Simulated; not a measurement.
## W(100) film, 5 layers, groove: surface scattering

Aim: how much of the in-plane current does the surface defect in W(100) film, 5 layers, groove reflect?

Calculated with an electronic-structure code; plane-wave DFT, PBE, PAW files; relaxation of the atoms about the surface defect; PAW set soft_1, in the first sound run; inputs show where later runs differ.

## 1. The structure

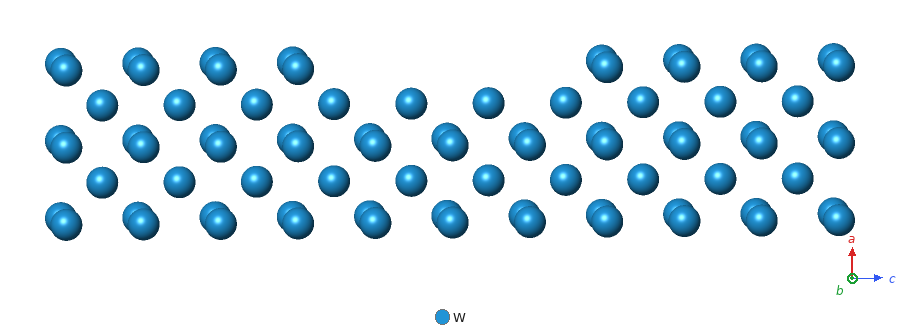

The cell as given, in part (tungsten blue). Drawn is a stretch of 32 Å of the 38 Å that the cell measures along c, seen along the normal of the ac plane.

The cell holds 57 atoms: 57 W. Cell: a = 17.330 Å, b = 3.165 Å, c = 37.978 Å, α = 90.0°, β = 90.0°, γ = 90.0°. It derives from W. Vacuum lies along a. The structure's axis is c.

## 2. Relaxing about the defect

The neighbours of the defect are let go while the lead's layers stay on their sites, since a lead must repeat to 0.01 Å.

File input.yaml:

```yaml
crystal:
  lattice:
    - [17.3296, 0.0, 0.0]
    - [0.0, 3.1648, 0.0]
    - [0.0, 0.0, 37.9776]
  atoms:
    - { symbol: W, position: [0.2596713138, 0.0, 0.0] }
    - { symbol: W, position: [0.3509832887, 0.5, 0.0416666667] }
    - { symbol: W, position: [0.4422952636, 0.0, 0.0] }
    - { symbol: W, position: [0.5336072385, 0.5, 0.0416666667] }
    - { symbol: W, position: [0.6249192134, 0.0, 0.0] }
    - { symbol: W, position: [0.2596713138, 0.0, 0.0833333333] }
    - { symbol: W, position: [0.3509832887, 0.5, 0.125] }
    - { symbol: W, position: [0.4422952636, 0.0, 0.0833333333] }
    - { symbol: W, position: [0.5336072385, 0.5, 0.125] }
    - { symbol: W, position: [0.6249192134, 0.0, 0.0833333333] }
    - { symbol: W, position: [0.2596713138, 0.0, 0.1666666667] }
    - { symbol: W, position: [0.3509832887, 0.5, 0.2083333333] }
    - { symbol: W, position: [0.4422952636, 0.0, 0.1666666667] }
    - { symbol: W, position: [0.5336072385, 0.5, 0.2083333333] }
    - { symbol: W, position: [0.6249192134, 0.0, 0.1666666667] }
    - { symbol: W, position: [0.2596713138, 0.0, 0.25] }
    - { symbol: W, position: [0.3509832887, 0.5, 0.2916666667] }
    - { symbol: W, position: [0.4422952636, 0.0, 0.25] }
    - { symbol: W, position: [0.5336072385, 0.5, 0.2916666667] }
    - { symbol: W, position: [0.6249192134, 0.0, 0.25] }
    - { symbol: W, position: [0.2596713138, 0.0, 0.3333333333] }
    - { symbol: W, position: [0.3509832887, 0.5, 0.375] }
    - { symbol: W, position: [0.4422952636, 0.0, 0.3333333333] }
    - { symbol: W, position: [0.5336072385, 0.5, 0.375] }
    - { symbol: W, position: [0.6249192134, 0.0, 0.3333333333] }
    - { symbol: W, position: [0.2596713138, 0.0, 0.4166666667] }
    - { symbol: W, position: [0.3509832887, 0.5, 0.4583333333] }
    - { symbol: W, position: [0.4422952636, 0.0, 0.4166666667] }
    - { symbol: W, position: [0.5336072385, 0.5, 0.4583333333] }
    - { symbol: W, position: [0.2596713138, 0.0, 0.5] }
    - { symbol: W, position: [0.3509832887, 0.5, 0.5416666667] }
    - { symbol: W, position: [0.4422952636, 0.0, 0.5] }
    - { symbol: W, position: [0.5336072385, 0.5, 0.5416666667] }
    - { symbol: W, position: [0.2596713138, 0.0, 0.5833333333] }
    - { symbol: W, position: [0.3509832887, 0.5, 0.625] }
    - { symbol: W, position: [0.4422952636, 0.0, 0.5833333333] }
    - { symbol: W, position: [0.5336072385, 0.5, 0.625] }
    - { symbol: W, position: [0.2596713138, 0.0, 0.6666666667] }
    - { symbol: W, position: [0.3509832887, 0.5, 0.7083333333] }
    - { symbol: W, position: [0.4422952636, 0.0, 0.6666666667] }
    - { symbol: W, position: [0.5336072385, 0.5, 0.7083333333] }
    - { symbol: W, position: [0.6249192134, 0.0, 0.6666666667] }
    - { symbol: W, position: [0.2596713138, 0.0, 0.75] }
    - { symbol: W, position: [0.3509832887, 0.5, 0.7916666667] }
    - { symbol: W, position: [0.4422952636, 0.0, 0.75] }
    - { symbol: W, position: [0.5336072385, 0.5, 0.7916666667] }
    - { symbol: W, position: [0.6249192134, 0.0, 0.75] }
    - { symbol: W, position: [0.2596713138, 0.0, 0.8333333333] }
    - { symbol: W, position: [0.3509832887, 0.5, 0.875] }
    - { symbol: W, position: [0.4422952636, 0.0, 0.8333333333] }
    - { symbol: W, position: [0.5336072385, 0.5, 0.875] }
    - { symbol: W, position: [0.6249192134, 0.0, 0.8333333333] }
    - { symbol: W, position: [0.2596713138, 0.0, 0.9166666667] }
    - { symbol: W, position: [0.3509832887, 0.5, 0.9583333333] }
    - { symbol: W, position: [0.4422952636, 0.0, 0.9166666667] }
    - { symbol: W, position: [0.5336072385, 0.5, 0.9583333333] }
    - { symbol: W, position: [0.6249192134, 0.0, 0.9166666667] }
kpoints:
  mp_grid: { grid: [1, 7, 1] }
hamiltonian:
  xc: pbe
  pseudopotentials: { kind: paw, paw: { folder: soft_1 } }
scf:
  occupations: { method: fermi_dirac, width: 0.1 }
relax:
  f_tol: 0.03
  max_steps: 40
  constraints:
    - { sites: [0, 1, 2, 3, 4, 5, 6, 7, 8, 9, 10, 11, 12, 13, 14, 15, 16, 17, 18, 19, 20, 21, 22, 25, 26, 27, 29, 30, 31, 33, 34, 35, 37, 38, 39, 40, 42, 43, 44, 45, 46, 47, 48, 49, 50, 51, 52, 53, 54, 55, 56] }
```

On the command line:

```bash
> dft run input.yaml --threads 8 --pin off --max-ram 15360MiB --backend cpu --events-out ev --progress --plain --runs-dir out
```

Numbers of over 12 decimals in the logs are rounded to 6 here.

The program printed:

```text
Engine: dft, x86_64-unknown-linux-gnu
Pseudopotentials: kind: paw
Pseudopotential: W, paw, valence charge 14, recommended cutoff 420 eV (normal), soft_1/W.paw
Functional definition: PBE
  parameter kappa = 0.804
  parameter beta = 0.066725
  exchange = pbe_x(kappa = kappa, mu = beta*pi^2/3)
  correlation = pbe_c(beta = beta)
Crystal: 57 atoms, lattice volume = 2082.871 Å³
Basis set: ecut = 420 eV, 40777 PW (Γ), exchange–correlation on 240×48×512 points (8 copies of the dense FFT grid, shifted against one another)
Bands: 479, of which v1, the nominal top of the filled ones, is band 399 counted from 1 (398 counted from 0)
Symmetry: 4 space group operations
Space group: Pmm2 (ITA 25), of the structure as read, at distance tolerance 1.3e-4 Å
k-points: 4 of 7
Non-local potential: W, projectors of the file, l = 0: 3, l = 1: 2, l = 2: 2, l = 3: 1
PAW form: soft (Blöchl's): semilocal exchange-correlation on the pseudo side does not see the compensation charge
PAW one-centre angular grid: W, 590 points (default); XC on 64 Gauss nodes
Initial density: superposition of atomic densities (neutral atoms: chi_scale 0, normalization atom)
Initial wavefunctions: pseudopotential atomic-orbital guess
Functional: x = pbe(κ = 0.804, μ = 0.219515), c = pbe(β = 0.066725)
SCF iter   1: F=—  HF=-591977.333953 eV  |F-HF|=—  |Δ(HF+E_count)|=         —  Δρ=5.29e-2  dr2=4.17e2  ethr=3.10e-3  ⟨swp⟩=9.2  Hψ=8979  notcnv=0
preconditioner: auto → LDOS  [metal: Δε(μ)=0.018 eV  Ē_g=4.807 eV  σ=0.100 eV  W_gap=0.05  n_scr=434 (ndim 8)  ℏωp=15.0 eV  f_vac=0.440  D(μ)=60.98/eV (n_scr^D=424)  β→1.0]
SCF iter   2: F=—  HF=-591949.437494 eV  |F-HF|=—  |Δ(HF+E_count)|=    2.79e1  Δρ=3.71e-2  dr2=2.51e2  ethr=3.10e-3  ⟨swp⟩=7.8  Hψ=6656  notcnv=0
SCF iter   3: F=—  HF=-591935.596668 eV  |F-HF|=—  |Δ(HF+E_count)|=    1.38e1  Δρ=7.98e-3  dr2=7.70e0  ethr=3.10e-3  ⟨swp⟩=6.2  Hψ=5126  notcnv=0  defer=1
SCF iter   4: F=—  HF=-591934.689525 eV  |F-HF|=—  |Δ(HF+E_count)|=   9.07e-1  Δρ=2.15e-3  dr2=2.21e-1  ethr=9.65e-4  ⟨swp⟩=3.8  Hψ=3176  notcnv=0
SCF iter   5: F=—  HF=-591934.689893 eV  |F-HF|=—  |Δ(HF+E_count)|=   3.68e-4  Δρ=9.95e-4  dr2=5.94e-2  ethr=2.77e-5  ⟨swp⟩=3.0  Hψ=3347  notcnv=0
SCF iter   6: F=—  HF=-591934.688283 eV  |F-HF|=—  |Δ(HF+E_count)|=   1.61e-3  Δρ=3.31e-4  dr2=5.49e-3  ethr=7.44e-6  ⟨swp⟩=2.8  Hψ=2758  notcnv=0
SCF iter   7: F=—  HF=-591934.690669 eV  |F-HF|=—  |Δ(HF+E_count)|=   2.39e-3  Δρ=1.17e-4  dr2=7.35e-4  ethr=6.88e-7  ⟨swp⟩=2.8  Hψ=3393  notcnv=0
SCF iter   8: F=—  HF=-591934.690948 eV  |F-HF|=—  |Δ(HF+E_count)|=   2.80e-4  Δρ=4.92e-5  dr2=1.60e-4  ethr=9.21e-8  ⟨swp⟩=2.8  Hψ=2886  notcnv=0
SCF iter   9: F=-591934.690976 eV  HF=-591934.690978 eV  |F-HF|=2.85e-6  |Δ(HF+E_count)|=   3.00e-5  Δρ=1.61e-5  dr2=1.45e-5  ethr=2.82e-9  ⟨swp⟩=3.5  Hψ=7259  notcnv=0
SCF 1 converged in 9 iterations: F = -591934.690976 eV  dr2 = 1.45e-5
  greatest PAW one-centre occupation: 0.999 electrons in one spin orbital (limit 2), on the W atom at site 40 (counted from 0), in its partial waves of l = 0
relax step   1: F+E_penalty+E_count = -591934.69097557 eV  Δ(F+E_penalty+E_count) = +0.000e0 eV  max|allowed force component| = 2.061e0 eV/Å  Δτ_max = 0.0000 Å  (9 SCF iters, dr2 threshold 2.25e-5 eV, accepted)
Initial density: handed on by an earlier stage of this run
Initial wavefunctions: those handed on with the density
iter 1 solved again at ethr=1.71e-4 eV; its pass at ethr=3.10e-3 eV (dr2=1.37e0 eV) is discarded
SCF iter   1: F=—  HF=-591935.557850 eV  |F-HF|=—  |Δ(HF+E_count)|=         —  Δρ=6.07e-3  dr2=1.76e0  ethr=1.71e-4  ⟨swp⟩=2.0  Hψ=6843  notcnv=0
eigensolver tolerance schedule calibrated: the retry pair's looser diagonalisation under-reported the residual by θ = 0.23 (0.18/decade); ethr = c·dr2/N_el runs at the constant in force after the calibration composes with the one it found (an armed cap, an earlier calibration), c = 3.1e-2
preconditioner: auto → LDOS  [metal: Δε(μ)=0.014 eV  Ē_g=4.174 eV  σ=0.100 eV  W_gap=0.04  n_scr=434 (ndim 8)  ℏωp=15.0 eV  f_vac=0.449  D(μ)=68.71/eV (n_scr^D=514)  β→1.0]
SCF iter   2: F=—  HF=-591935.494249 eV  |F-HF|=—  |Δ(HF+E_count)|=   6.36e-2  Δρ=2.95e-3  dr2=9.48e-1  ethr=6.89e-5  ⟨swp⟩=5.8  Hψ=4962  notcnv=0
SCF iter   3: F=—  HF=-591935.397266 eV  |F-HF|=—  |Δ(HF+E_count)|=   9.70e-2  Δρ=7.93e-4  dr2=3.63e-2  ethr=3.70e-5  ⟨swp⟩=2.5  Hψ=3676  notcnv=0
SCF iter   4: F=—  HF=-591935.394728 eV  |F-HF|=—  |Δ(HF+E_count)|=   2.54e-3  Δρ=2.51e-4  dr2=2.99e-3  ethr=1.42e-6  ⟨swp⟩=3.0  Hψ=4156  notcnv=0
SCF iter   5: F=—  HF=-591935.394974 eV  |F-HF|=—  |Δ(HF+E_count)|=   2.47e-4  Δρ=9.32e-5  dr2=3.85e-4  ethr=1.17e-7  ⟨swp⟩=3.0  Hψ=3750  notcnv=0
SCF iter   6: F=—  HF=-591935.395087 eV  |F-HF|=—  |Δ(HF+E_count)|=   1.13e-4  Δρ=3.92e-5  dr2=6.58e-5  ethr=1.50e-8  ⟨swp⟩=3.0  Hψ=4105  notcnv=0
SCF iter   7: F=-591935.395112 eV  HF=-591935.395113 eV  |F-HF|=1.04e-6  |Δ(HF+E_count)|=   2.54e-5  Δρ=1.29e-5  dr2=7.49e-6  ethr=2.57e-9  ⟨swp⟩=4.2  Hψ=5043  notcnv=0
SCF 2 converged in 7 iterations: F = -591935.395112 eV  dr2 = 7.49e-6
relax step   2: F+E_penalty+E_count = -591935.39511182 eV  Δ(F+E_penalty+E_count) = -7.041e-1 eV  max|allowed force component| = 3.552e-1 eV/Å  Δτ_max = 0.1976 Å  (7 SCF iters, dr2 threshold 1.00e-4 eV, accepted)
SCF iter   1: F=—  HF=-591935.422363 eV  |F-HF|=—  |Δ(HF+E_count)|=         —  Δρ=9.80e-4  dr2=5.98e-2  ethr=4.95e-5  ⟨swp⟩=2.8  Hψ=3301  notcnv=0
preconditioner: auto → LDOS  [metal: Δε(μ)=0.018 eV  Ē_g=4.164 eV  σ=0.100 eV  W_gap=0.04  n_scr=434 (ndim 8)  ℏωp=15.0 eV  f_vac=0.448  D(μ)=69.22/eV (n_scr^D=514)  β→1.0]
SCF iter   2: F=—  HF=-591935.419660 eV  |F-HF|=—  |Δ(HF+E_count)|=   2.70e-3  Δρ=4.27e-4  dr2=1.45e-2  ethr=7.50e-6  ⟨swp⟩=2.5  Hψ=2894  notcnv=0
SCF iter   3: F=—  HF=-591935.418229 eV  |F-HF|=—  |Δ(HF+E_count)|=   1.43e-3  Δρ=1.52e-4  dr2=1.44e-3  ethr=1.82e-6  ⟨swp⟩=2.8  Hψ=3156  notcnv=0
SCF iter   4: F=—  HF=-591935.419833 eV  |F-HF|=—  |Δ(HF+E_count)|=   1.60e-3  Δρ=3.31e-5  dr2=5.66e-5  ethr=1.81e-7  ⟨swp⟩=3.0  Hψ=3483  notcnv=0
SCF iter   5: F=-591935.419838 eV  HF=-591935.419839 eV  |F-HF|=3.45e-7  |Δ(HF+E_count)|=   6.05e-6  Δρ=1.29e-5  dr2=6.87e-6  ethr=9.88e-10  ⟨swp⟩=5.2  Hψ=6571  notcnv=0
SCF 3 converged in 5 iterations: F = -591935.419838 eV  dr2 = 6.87e-6
relax step   3: F+E_penalty+E_count = -591935.41983833 eV  Δ(F+E_penalty+E_count) = -2.473e-2 eV  max|allowed force component| = 1.604e-1 eV/Å  Δτ_max = 0.0240 Å  (5 SCF iters, dr2 threshold 7.89e-6 eV, accepted)
[...]
SCF iter   2: F=-591935.426601 eV  HF=-591935.426601 eV  |F-HF|=5.75e-8  |Δ(HF+E_count)|=   6.77e-5  Δρ=1.28e-6  dr2=9.76e-8  ethr=1.25e-11  ⟨swp⟩=2.5  Hψ=7977  notcnv=0
SCF 6 converged in 2 iterations: F = -591935.426601 eV  dr2 = 9.76e-8
relax step   6: F+E_penalty+E_count = -591935.42660106 eV  Δ(F+E_penalty+E_count) = -1.420e-8 eV  max|allowed force component| = 1.666e-2 eV/Å  Δτ_max = 0.0000 Å  (2 SCF iters, accepted)
SCF converged after 2 iterations
Free energy (F): -591935.426601 eV
Harris-Foulkes:  -591935.426601 eV  (|F-HF|=5.75e-8)
Internal energy: -591933.185619 eV  (E = F + TS)
E sigma→0 (E₀):  -591934.306110 eV
Entropy (-TS):   -2.240983 eV (-39.315 meV/atom)
Fermi energy:    7.437638 eV
--- Per-component energies (eV) ---
  E_band       = -16488.776427
  E_kinetic    = 23916.809403
  E_local      = -487732.244380  (includes V_loc(G=0)·N_el)
  E_nonlocal   = -1419.604397
  E_hartree    = 235533.653140
  E_xc         = -15168.460984
  E_vxc        = -13065.632107  (∫ρ·V_xc dr)
  E_paw        = -488932.747117  (= ΣΔE_a)
  E_vpaw       = -9255.402950  (= ΣTr[D̂ρ^β])
  E_aug_tail   = 0.008484  (compensation charges beyond the density's cutoff)
  E_ewald      = 141869.400232
  E_smearing   = -2.240983  (= −TS)
  E_closure    = 0.000000  (closes the sum)
  Σ components = -591935.426601   (vs F -591935.426601, Δ=0.00e0)
--- Forces (eV/Å), atoms counted from 1 ---
  atom   1  W      1.45412693    -0.00000000    -0.00000000
  atom   2  W     -1.63387762     0.00000000     0.00318704
  atom   3  W      0.00936833    -0.00000000    -0.00000000
  atom   4  W      1.62740397     0.00000000     0.00379281
  atom   5  W     -1.46958698    -0.00000000    -0.00000000
  atom   6  W      1.45231990    -0.00000000    -0.01218155
  atom   7  W     -1.63381998     0.00000000     0.01770152
  atom   8  W      0.00256515    -0.00000000    -0.00919875
  atom   9  W      1.63745633     0.00000000     0.01101034
  atom  10  W     -1.43506471    -0.00000000    -0.03247118
  atom  11  W      1.45737007    -0.00000000    -0.02985213
  atom  12  W     -1.58798720     0.00000000     0.04213959
  atom  13  W      0.00097956    -0.00000000    -0.00254172
  atom  14  W      1.68751215     0.00000000     0.01331942
  atom  15  W     -1.49574375     0.00000000     0.02079371
  atom  16  W      1.40633706    -0.00000000    -0.02148139
  atom  17  W     -1.55156773     0.00000000     0.06837663
  atom  18  W     -0.20969871    -0.00000000    -0.12601766
  atom  19  W      1.01830307    -0.00000000    -0.42287882
  atom  20  W     -1.47828005    -0.00000000    -0.21409188
  atom  21  W      1.40218427     0.00000000     0.00559888
  atom  22  W     -1.64104253    -0.00000000    -0.01736821
  atom  23  W     -0.12978210     0.00000000     0.23715140
  atom  24  W      0.01665675     0.00000000     0.00635168
  atom  25  W     -0.00661469    -0.00000000    -0.00241669
  atom  26  W      1.49249860     0.00000000     0.02774949
  atom  27  W     -2.56366706    -0.00000000    -0.06940730
  atom  28  W      0.80913588    -0.00000000    -0.17725158
  atom  29  W      0.00526645     0.00000000     0.00135758
  atom  30  W      1.55808180    -0.00000000    -0.00000000
  atom  31  W     -2.56366706     0.00000000     0.06940730
  atom  32  W      1.15036199    -0.00000000     0.00000000
  atom  33  W      0.00526645    -0.00000000    -0.00135758
  atom  34  W      1.49249860    -0.00000000    -0.02774949
  atom  35  W     -1.64104253     0.00000000     0.01736821
  atom  36  W      0.80913588     0.00000000     0.17725158
  atom  37  W      0.01665675    -0.00000000    -0.00635168
  atom  38  W      1.40218427    -0.00000000    -0.00559888
  atom  39  W     -1.55156773    -0.00000000    -0.06837663
  atom  40  W     -0.12978210    -0.00000000    -0.23715140
[...]
atom  46  W      1.68751215    -0.00000000    -0.01331942
  atom  47  W     -1.47828005     0.00000000     0.21409188
  atom  48  W      1.45737007     0.00000000     0.02985213
  atom  49  W     -1.63381998    -0.00000000    -0.01770152
  atom  50  W      0.00097956     0.00000000     0.00254172
  atom  51  W      1.63745633    -0.00000000    -0.01101034
  atom  52  W     -1.49574375    -0.00000000    -0.02079371
  atom  53  W      1.45231990     0.00000000     0.01218155
  atom  54  W     -1.63387762    -0.00000000    -0.00318704
  atom  55  W      0.00256515     0.00000000     0.00919875
  atom  56  W      1.62740397    -0.00000000    -0.00379281
  atom  57  W     -1.43506471     0.00000000     0.03247118
  max |Σ_I F_I| component: 3.82e-5 eV/Å
--- Relaxed structure (6 steps of the walk, 6 accepted, 0 SCFs on fresh bases) ---
  F+E_penalty+E_count = -591935.42660106 eV   max|allowed force component| = 1.666e-2 eV/Å
  atoms:
    - { symbol: W, position: [0.2596713138, 0.0, 0.0] }
    - { symbol: W, position: [0.3509832887, 0.500000, 0.041667] }
    - { symbol: W, position: [0.4422952636, 0.0, 0.0] }
    - { symbol: W, position: [0.5336072385, 0.500000, 0.041667] }
    - { symbol: W, position: [0.6249192134, 0.0, 0.0] }
    - { symbol: W, position: [0.2596713138, 0.0, 0.083333] }
    - { symbol: W, position: [0.3509832887, 0.500000, 0.125000] }
    - { symbol: W, position: [0.4422952636, 0.0, 0.083333] }
    - { symbol: W, position: [0.5336072385, 0.500000, 0.125000] }
    - { symbol: W, position: [0.6249192134, 0.0, 0.083333] }
    - { symbol: W, position: [0.2596713138, 0.0, 0.166667] }
    - { symbol: W, position: [0.3509832887, 0.500000, 0.2083333333] }
    - { symbol: W, position: [0.4422952636, 0.0, 0.166667] }
    - { symbol: W, position: [0.5336072385, 0.500000, 0.2083333333] }
    - { symbol: W, position: [0.6249192134, 0.0, 0.166667] }
    - { symbol: W, position: [0.2596713138, 0.0, 0.250000] }
    - { symbol: W, position: [0.3509832887, 0.500000, 0.291667] }
    - { symbol: W, position: [0.4422952636, 0.0, 0.250000] }
    - { symbol: W, position: [0.5336072385, 0.500000, 0.291667] }
    - { symbol: W, position: [0.6249192134, 0.0, 0.250000] }
    - { symbol: W, position: [0.2596713138, 0.0, 0.333333] }
    - { symbol: W, position: [0.3509832887, 0.500000, 0.375] }
    - { symbol: W, position: [0.4422952636, 0.0, 0.333333] }
    - { symbol: W, position: [0.536396, 0.500000, 0.374170] }
    - { symbol: W, position: [0.615257, -2.0986136509648294e-19, 0.333018] }
    - { symbol: W, position: [0.2596713138, 0.0, 0.4166666667] }
    - { symbol: W, position: [0.3509832887, 0.500000, 0.4583333333] }
    - { symbol: W, position: [0.4422952636, 0.0, 0.4166666667] }
    - { symbol: W, position: [0.523722, 0.500000, 0.456966] }
    - { symbol: W, position: [0.2596713138, 0.0, 0.500000] }
    - { symbol: W, position: [0.3509832887, 0.500000, 0.5416666667] }
    - { symbol: W, position: [0.4422952636, 0.0, 0.500000] }
    - { symbol: W, position: [0.523722, 0.500000, 0.543034] }
    - { symbol: W, position: [0.2596713138, 0.0, 0.5833333333] }
    - { symbol: W, position: [0.3509832887, 0.500000, 0.625000] }
    - { symbol: W, position: [0.4422952636, 0.0, 0.5833333333] }
    - { symbol: W, position: [0.536396, 0.500000, 0.625830] }
    - { symbol: W, position: [0.2596713138, 0.0, 0.6666666667] }
    - { symbol: W, position: [0.3509832887, 0.500000, 0.7083333333] }
    - { symbol: W, position: [0.4422952636, 0.0, 0.6666666667] }
[...]
- { symbol: W, position: [0.5336072385, 0.500000, 0.791667] }
    - { symbol: W, position: [0.6249192134, 0.0, 0.75] }
    - { symbol: W, position: [0.2596713138, 0.0, 0.833333] }
    - { symbol: W, position: [0.3509832887, 0.500000, 0.875] }
    - { symbol: W, position: [0.4422952636, 0.0, 0.833333] }
    - { symbol: W, position: [0.5336072385, 0.500000, 0.875] }
    - { symbol: W, position: [0.6249192134, 0.0, 0.833333] }
    - { symbol: W, position: [0.2596713138, 0.0, 0.916667] }
    - { symbol: W, position: [0.3509832887, 0.500000, 0.9583333333] }
    - { symbol: W, position: [0.4422952636, 0.0, 0.916667] }
    - { symbol: W, position: [0.5336072385, 0.500000, 0.9583333333] }
    - { symbol: W, position: [0.6249192134, 0.0, 0.916667] }
```

The job ended after 7.2 min (8 threads of Intel Xeon at 2.70GHz, shared host; peak memory 9 GiB; 51 min of CPU time).

(Continued in part 2 of 2.)

[Logs are printed without paths, hosts, clocks, repeated set-up lines and the standing remarks that a program may print on its own settings, such as how far it seeks lower states.]

[Hosts, paths, dates, database ids (printed as entryN), source tags and the programs' standing remarks are cut or masked in the printed files.]
